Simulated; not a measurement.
## Molecular dynamics, with input and output: ZnN$_{2}$Cl$_{2}$ (part 1 of 2)

- system: ZnN$_{2}$Cl$_{2}$ (Cmmm, 5 atoms in the cell)
- method: DFT with PBE, PAW plane waves, no spin polarisation

The structure is a generated one, with these elements put on the sites of a known structure type; it need not be a known phase.

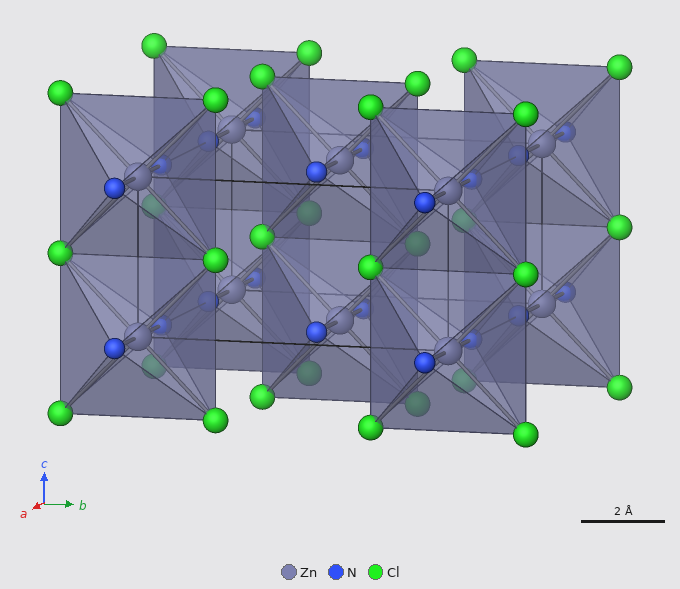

Fig. 1: The input geometry (polyhedral view of the cell 2 times as large as that of the calculation, set on its symmetry axes, seen slightly off an axis; polyhedra are completed across the faces of the cell).

**Input**
```yaml
crystal:
  lattice:
    - [3.951864, 3.951864, 0.0]
    - [3.951864, -3.951864, 0.0]
    - [0.0, 0.0, -3.951864]
  atoms:
    - { symbol: Zn, position: [0.0, 0.0, 0.0] }
    - { symbol: "N", position: [0.25, 0.75, 0.0] }
    - { symbol: "N", position: [0.75, 0.25, 0.0] }
    - { symbol: Cl, position: [0.25, 0.25, 0.5] }
    - { symbol: Cl, position: [0.75, 0.75, 0.5] }
kpoints:
  mp_grid: { grid: [3, 3, 4] }
magnetization:
  spin_polarized: false
scf:
  occupations: { method: cold, width: 0.15 }
hamiltonian:
  pseudopotentials: { kind: paw }
  xc: pbe
basis:
  ecutwfc: 420
md:
  timestep: 2.0
  n_steps: 40
  ensemble: npt_langevin
  temperature: 900.0
  initial_velocities: maxwell_boltzmann
  seed: 630597
  pressure: 1.0
```

Run on 2 threads of an x86-64 CPU, shared host.

Command:
```bash
dft run input.yaml --threads 2 --pin off --max-ram 2560MiB --backend cpu --events-out ev --progress --plain --runs-dir out
```

**The program's output**
```
Warning: md: disabling space-group detection — thermal motion breaks the input geometry's symmetry, so no spatial operation reduces the k-mesh or symmetrises the density; time reversal is kept, so that k and −k are solved as one point where they differ and the mesh holds both, and exact exchange and, on two spinor components, a DFT+U term hold to it where the run has them: on two components no moment then forms, and a state that bears one, which a typed moment (crystal.atoms[].spin; refused beside efield: under a hybrid functional) reaches, can lie lower, under hf by electronvolts; crystal.symmetry.detect: false (a key that needs symmetry detection or time reversal refuses this as the deck is read) with time_reversal: false beside it drops time reversal too
Engine: dft, x86_64-unknown-linux-gnu
Pseudopotentials: kind: paw
Pseudopotential: Zn, paw, valence charge 12, recommended cutoff 420 eV (normal), Zn.paw
Pseudopotential: N, paw, valence charge 5, recommended cutoff 420 eV (normal), N.paw
Pseudopotential: Cl, paw, valence charge 7, recommended cutoff 420 eV (normal), Cl.paw
Functional definition: PBE
  parameter kappa = 0.804
  parameter beta = 0.06672455060314922
  exchange = pbe_x(kappa = kappa, mu = beta*pi^2/3)
  correlation = pbe_c(beta = beta)
Crystal: 5 atoms, lattice volume = 123.434 Å³
Basis set: ecut = 420 eV (smoothed over ±3.0 %; plane waves to 437.0 eV, density to 1747.9 eV), 2569 PW (Γ), exchange–correlation on 80×80×54 points (8 copies of the dense FFT grid, shifted against one another)
Bands: 23, of which v1, the nominal top of the filled ones, is band 18 counted from 1 (17 counted from 0)
Symmetry: 1 space group operations
k-points: 19 of 36 (time reversal used)
Non-local potential: Zn, projectors of the file, l = 0: 2, l = 1: 2, l = 2: 3, l = 3: 1
Non-local potential: N, projectors of the file, l = 0: 2, l = 1: 2, l = 2: 1
Non-local potential: Cl, projectors of the file, l = 0: 2, l = 1: 2, l = 2: 2
PAW form: soft (Blöchl's): semilocal exchange-correlation on the pseudo side does not see the compensation charge
PAW one-centre angular grid: Zn, 590 points (default); XC on 64 Gauss nodes
PAW one-centre angular grid: N, 110 points (default); XC on 64 Gauss nodes
PAW one-centre angular grid: Cl, 110 points (default); XC on 64 Gauss nodes
Initial density: superposition of atomic densities (neutral atoms: chi_scale 0, normalization atom), corrected by the library's trained network
Initial wavefunctions: pseudopotential atomic-orbital guess
Functional: x = pbe(κ = 0.804, μ = 0.2195149727645171), c = pbe(β = 0.06672455060314922)
SCF iter   1: F=—  HF=-6235.072865 eV  |F-HF|=—  |Δ(HF+E_count)|=         —  Δρ=2.63e-2  dr2=8.22e-1  ethr=1.77e-3  ⟨swp⟩=5.9  Hψ=2212  notcnv=0
preconditioner: auto → LDOS  [metal: Δε(μ)=0.048 eV  Ē_g=7.903 eV  σ=0.150 eV  W_gap=0.23  n_scr=18 (ndim 8)  ℏωp=20.1 eV  f_vac=0.050  D(μ)=14.80/eV (n_scr^D=204)  β→1.0]
SCF iter   2: F=—  HF=-6235.016047 eV  |F-HF|=—  |Δ(HF+E_count)|=   5.68e-2  S|Δr|=    0.00e0  Δρ=1.38e-2  dr2=2.10e-1  ethr=1.77e-3  ⟨swp⟩=2.0  Hψ=627  notcnv=0
SCF iter   3: F=—  HF=-6235.013439 eV  |F-HF|=—  |Δ(HF+E_count)|=   2.61e-3  S|Δr|=    0.00e0  Δρ=1.14e-2  dr2=1.72e-1  ethr=5.83e-4  ⟨swp⟩=2.0  Hψ=781  notcnv=0
SCF iter   4: F=—  HF=-6234.997592 eV  |F-HF|=—  |Δ(HF+E_count)|=   1.58e-2  S|Δr|=    0.00e0  Δρ=4.39e-3  dr2=2.00e-2  ethr=4.78e-4  ⟨swp⟩=2.0  Hψ=931  notcnv=0
SCF iter   5: F=—  HF=-6234.994789 eV  |F-HF|=—  |Δ(HF+E_count)|=   2.80e-3  S|Δr|=    0.00e0  Δρ=8.16e-4  dr2=7.32e-4  ethr=5.56e-5  ⟨swp⟩=2.0  Hψ=532  notcnv=0
SCF iter   6: F=—  HF=-6234.995487 eV  |F-HF|=—  |Δ(HF+E_count)|=   6.98e-4  S|Δr|=    0.00e0  Δρ=5.63e-4  dr2=2.37e-4  ethr=2.03e-6  ⟨swp⟩=2.0  Hψ=742  notcnv=0
SCF iter   7: F=—  HF=-6234.995492 eV  |F-HF|=—  |Δ(HF+E_count)|=   5.55e-6  S|Δr|=    0.00e0  Δρ=3.67e-4  dr2=7.18e-5  ethr=6.57e-7  ⟨swp⟩=1.0  Hψ=437  notcnv=0
SCF iter   8: F=—  HF=-6234.995483 eV  |F-HF|=—  |Δ(HF+E_count)|=   9.33e-6  S|Δr|=    0.00e0  Δρ=9.09e-5  dr2=1.29e-5  ethr=2.00e-7  ⟨swp⟩=1.0  Hψ=437  notcnv=0
SCF iter   9: F=—  HF=-6234.995482 eV  |F-HF|=—  |Δ(HF+E_count)|=   1.25e-6  S|Δr|=    0.00e0  Δρ=5.77e-5  dr2=4.43e-6  ethr=3.58e-8  ⟨swp⟩=1.0  Hψ=437  notcnv=0
SCF iter  10: F=—  HF=-6234.995481 eV  |F-HF|=—  |Δ(HF+E_count)|=   3.48e-7  S|Δr|=    0.00e0  Δρ=1.93e-5  dr2=5.02e-7  ethr=1.23e-8  ⟨swp⟩=2.0  Hψ=532  notcnv=0
SCF iter  11: F=—  HF=-6234.995482 eV  |F-HF|=—  |Δ(HF+E_count)|=   2.32e-7  S|Δr|=    0.00e0  Δρ=1.98e-5  dr2=4.02e-7  ethr=1.40e-9  ⟨swp⟩=2.6  Hψ=736  notcnv=0
SCF iter  12: F=—  HF=-6234.995482 eV  |F-HF|=—  |Δ(HF+E_count)|=   3.07e-8  S|Δr|=    0.00e0  Δρ=5.95e-6  dr2=4.44e-8  ethr=1.12e-9  ⟨swp⟩=2.0  Hψ=529  notcnv=0
SCF iter  13: F=-6234.995482 eV  HF=-6234.995482 eV  |F-HF|=3.55e-9  |Δ(HF+E_count)|=   1.45e-9  S|Δr|=    0.00e0  Δρ=2.02e-6  dr2=4.82e-9  ethr=1.39e-11  ⟨swp⟩=3.3  Hψ=1944  notcnv=0
SCF 1 converged in 13 iterations: F = -6234.995482 eV  dr2 = 4.82e-9
  greatest PAW one-centre occupation: 0.989 electrons in one spin orbital (limit 2), on the Zn atom at site 0 (counted from 0), in its partial waves of l = 2
md step     0: t =     0.00 fs  T =   720.0 K  F+E_penalty+E_count = -6234.99548163 eV  E_kin = 0.465336 eV  conserved = -6234.13321629 eV  P_inst = -6.1142 GPa  V = 123.4343 Å³  selection 1  (13 SCF iters)
Crystal: 5 atoms, lattice volume = 123.357 Å³
Initial density: handed on by an earlier stage of this run
Initial wavefunctions: those handed on with the density
iter 1 solved again at ethr=9.46e-4 eV; its pass at ethr=3.10e-3 eV (dr2=3.41e-1 eV) is discarded
SCF iter   1: F=—  HF=-6235.018739 eV  |F-HF|=—  |Δ(HF+E_count)|=         —  Δρ=1.14e-2  dr2=2.93e-1  ethr=9.46e-4  ⟨swp⟩=1.0  Hψ=2392  notcnv=0
preconditioner: auto → LDOS  [metal: Δε(μ)=0.028 eV  Ē_g=7.811 eV  σ=0.150 eV  W_gap=0.13  n_scr=18 (ndim 8)  ℏωp=20.1 eV  f_vac=0.049  D(μ)=18.17/eV (n_scr^D=298)  β→1.0]
SCF iter   2: F=—  HF=-6235.012825 eV  |F-HF|=—  |Δ(HF+E_count)|=   5.91e-3  S|Δr|=    0.00e0  Δρ=4.10e-3  dr2=1.13e-2  ethr=8.15e-4  ⟨swp⟩=1.0  Hψ=437  notcnv=0
SCF iter   3: F=—  HF=-6235.014114 eV  |F-HF|=—  |Δ(HF+E_count)|=   1.29e-3  S|Δr|=    0.00e0  Δρ=2.29e-3  dr2=4.06e-3  ethr=3.14e-5  ⟨swp⟩=1.1  Hψ=456  notcnv=0
SCF iter   4: F=—  HF=-6235.014041 eV  |F-HF|=—  |Δ(HF+E_count)|=   7.33e-5  S|Δr|=    0.00e0  Δρ=5.47e-4  dr2=4.25e-4  ethr=1.13e-5  ⟨swp⟩=1.0  Hψ=437  notcnv=0
SCF iter   5: F=—  HF=-6235.014190 eV  |F-HF|=—  |Δ(HF+E_count)|=   1.49e-4  S|Δr|=    0.00e0  Δρ=4.29e-4  dr2=2.33e-4  ethr=1.18e-6  ⟨swp⟩=2.0  Hψ=532  notcnv=0
SCF iter   6: F=—  HF=-6235.014178 eV  |F-HF|=—  |Δ(HF+E_count)|=   1.17e-5  S|Δr|=    0.00e0  Δρ=2.04e-4  dr2=7.83e-5  ethr=6.48e-7  ⟨swp⟩=1.9  Hψ=462  notcnv=0
SCF iter   7: F=—  HF=-6235.014188 eV  |F-HF|=—  |Δ(HF+E_count)|=   9.53e-6  S|Δr|=    0.00e0  Δρ=1.25e-4  dr2=2.08e-5  ethr=2.18e-7  ⟨swp⟩=1.0  Hψ=437  notcnv=0
SCF iter   8: F=—  HF=-6235.014187 eV  |F-HF|=—  |Δ(HF+E_count)|=   3.11e-7  S|Δr|=    0.00e0  Δρ=6.11e-5  dr2=5.20e-6  ethr=5.78e-8  ⟨swp⟩=2.0  Hψ=532  notcnv=0
SCF iter   9: F=—  HF=-6235.014191 eV  |F-HF|=—  |Δ(HF+E_count)|=   3.17e-6  S|Δr|=    0.00e0  Δρ=3.12e-5  dr2=1.08e-6  ethr=1.45e-8  ⟨swp⟩=1.0  Hψ=437  notcnv=0
SCF iter  10: F=—  HF=-6235.014192 eV  |F-HF|=—  |Δ(HF+E_count)|=   1.58e-6  S|Δr|=    0.00e0  Δρ=1.55e-5  dr2=2.25e-7  ethr=3.01e-9  ⟨swp⟩=1.1  Hψ=463  notcnv=0
SCF iter  11: F=—  HF=-6235.014192 eV  |F-HF|=—  |Δ(HF+E_count)|=   3.05e-8  S|Δr|=    0.00e0  Δρ=9.83e-6  dr2=1.16e-7  ethr=6.25e-10  ⟨swp⟩=1.9  Hψ=519  notcnv=0
SCF iter  12: F=—  HF=-6235.014192 eV  |F-HF|=—  |Δ(HF+E_count)|=   1.16e-8  S|Δr|=    0.00e0  Δρ=4.33e-6  dr2=3.88e-8  ethr=3.22e-10  ⟨swp⟩=2.0  Hψ=532  notcnv=0
SCF iter  13: F=—  HF=-6235.014192 eV  |F-HF|=—  |Δ(HF+E_count)|=   3.34e-9  S|Δr|=    0.00e0  Δρ=3.05e-6  dr2=1.16e-8  ethr=1.08e-10  ⟨swp⟩=1.0  Hψ=437  notcnv=0
SCF iter  14: F=-6235.014192 eV  HF=-6235.014192 eV  |F-HF|=1.95e-9  |Δ(HF+E_count)|=  8.20e-10  S|Δr|=    0.00e0  Δρ=1.57e-6  dr2=2.94e-9  ethr=1.39e-11  ⟨swp⟩=4.0  Hψ=1559  notcnv=0
SCF 2 converged in 14 iterations: F = -6235.014192 eV  dr2 = 2.94e-9
md step     1: t =     2.00 fs  T =   656.5 K  F+E_penalty+E_count = -6235.01419218 eV  E_kin = 0.424284 eV  conserved = -6234.13306553 eV  P_inst = -6.0425 GPa  V = 123.3569 Å³  selection 1  (14 SCF iters)
[... from here on the SCF iterations and repeated set-up lines of each step are left out, up to the last step ...]
SCF 3 converged in 14 iterations: F = -6235.037005 eV  dr2 = 1.65e-9
md step     2: t =     4.00 fs  T =   575.4 K  F+E_penalty+E_count = -6235.03700457 eV  E_kin = 0.371865 eV  conserved = -6234.13307138 eV  P_inst = -5.9647 GPa  V = 123.1645 Å³  selection 1  (14 SCF iters)
SCF 4 converged in 14 iterations: F = -6235.063427 eV  dr2 = 6.37e-10
md step     3: t =     6.00 fs  T =   545.1 K  F+E_penalty+E_count = -6235.06342739 eV  E_kin = 0.352282 eV  conserved = -6234.13307447 eV  P_inst = -5.8362 GPa  V = 122.8899 Å³  selection 1  (14 SCF iters)
SCF 5 converged in 14 iterations: F = -6235.093892 eV  dr2 = 9.12e-10
md step     4: t =     8.00 fs  T =   630.7 K  F+E_penalty+E_count = -6235.09389166 eV  E_kin = 0.407643 eV  conserved = -6234.13319458 eV  P_inst = -5.5880 GPa  V = 122.5695 Å³  selection 1  (14 SCF iters)
SCF 6 converged in 11 iterations: F = -6235.127582 eV  dr2 = 3.94e-9
md step     5: t =    10.00 fs  T =   566.4 K  F+E_penalty+E_count = -6235.12758169 eV  E_kin = 0.366071 eV  conserved = -6234.13337274 eV  P_inst = -5.3503 GPa  V = 122.2135 Å³  selection 1  (11 SCF iters)
SCF 7 converged in 11 iterations: F = -6235.160788 eV  dr2 = 8.80e-10
md step     6: t =    12.00 fs  T =   564.0 K  F+E_penalty+E_count = -6235.16078772 eV  E_kin = 0.364487 eV  conserved = -6234.13357720 eV  P_inst = -5.0211 GPa  V = 121.7845 Å³  selection 1  (11 SCF iters)
SCF 8 converged in 11 iterations: F = -6235.187871 eV  dr2 = 1.75e-9
md step     7: t =    14.00 fs  T =   568.7 K  F+E_penalty+E_count = -6235.18787111 eV  E_kin = 0.367577 eV  conserved = -6234.13372487 eV  P_inst = -4.6495 GPa  V = 121.3008 Å³  selection 1  (11 SCF iters)
SCF 9 converged in 11 iterations: F = -6235.207594 eV  dr2 = 2.95e-9
md step     8: t =    16.00 fs  T =   637.7 K  F+E_penalty+E_count = -6235.20759431 eV  E_kin = 0.412159 eV  conserved = -6234.13386941 eV  P_inst = -4.1916 GPa  V = 120.8031 Å³  selection 1  (11 SCF iters)
SCF 10 converged in 11 iterations: F = -6235.224184 eV  dr2 = 1.29e-9
md step     9: t =    18.00 fs  T =   671.3 K  F+E_penalty+E_count = -6235.22418364 eV  E_kin = 0.433863 eV  conserved = -6234.13343578 eV  P_inst = -3.7297 GPa  V = 120.3131 Å³  selection 1  (11 SCF iters)
SCF 11 converged in 13 iterations: F = -6235.242829 eV  dr2 = 4.57e-9
md step    10: t =    20.00 fs  T =   736.6 K  F+E_penalty+E_count = -6235.24282879 eV  E_kin = 0.476050 eV  conserved = -6234.13337459 eV  P_inst = -3.2446 GPa  V = 119.8406 Å³  selection 1  (13 SCF iters)
SCF 12 converged in 11 iterations: F = -6235.263284 eV  dr2 = 5.70e-10
md step    11: t =    22.00 fs  T =   546.7 K  F+E_penalty+E_count = -6235.26328375 eV  E_kin = 0.353324 eV  conserved = -6234.13320736 eV  P_inst = -2.9298 GPa  V = 119.4128 Å³  selection 1  (11 SCF iters)
SCF 13 converged in 11 iterations: F = -6235.294426 eV  dr2 = 1.61e-9
md step    12: t =    24.00 fs  T =   617.6 K  F+E_penalty+E_count = -6235.29442624 eV  E_kin = 0.399166 eV  conserved = -6234.13327398 eV  P_inst = -2.6027 GPa  V = 118.9938 Å³  selection 1  (11 SCF iters)
SCF 14 converged in 8 iterations: F = -6235.336801 eV  dr2 = 4.18e-9
md step    13: t =    26.00 fs  T =   726.4 K  F+E_penalty+E_count = -6235.33680142 eV  E_kin = 0.469472 eV  conserved = -6234.13406289 eV  P_inst = -2.3607 GPa  V = 118.5568 Å³  selection 1  (8 SCF iters)
SCF 15 converged in 10 iterations: F = -6235.374985 eV  dr2 = 2.15e-9
md step    14: t =    28.00 fs  T =   781.7 K  F+E_penalty+E_count = -6235.37498494 eV  E_kin = 0.505239 eV  conserved = -6234.13463038 eV  P_inst = -2.1437 GPa  V = 118.1316 Å³  selection 1  (10 SCF iters)
SCF 16 converged in 11 iterations: F = -6235.400628 eV  dr2 = 2.98e-9
md step    15: t =    30.00 fs  T =   725.8 K  F+E_penalty+E_count = -6235.40062795 eV  E_kin = 0.469080 eV  conserved = -6234.13409290 eV  P_inst = -1.9299 GPa  V = 117.6728 Å³  selection 1  (11 SCF iters)
SCF 17 converged in 11 iterations: F = -6235.415377 eV  dr2 = 2.92e-9
md step    16: t =    32.00 fs  T =   690.2 K  F+E_penalty+E_count = -6235.41537724 eV  E_kin = 0.446083 eV  conserved = -6234.13386284 eV  P_inst = -1.6411 GPa  V = 117.1904 Å³  selection 1  (11 SCF iters)
SCF 18 converged in 12 iterations: F = -6235.425887 eV  dr2 = 1.30e-9
```

Cost: the run behind this (5 atoms in its input) took 71 s of wall time on 2 threads (processor not recorded). The program was a development build.
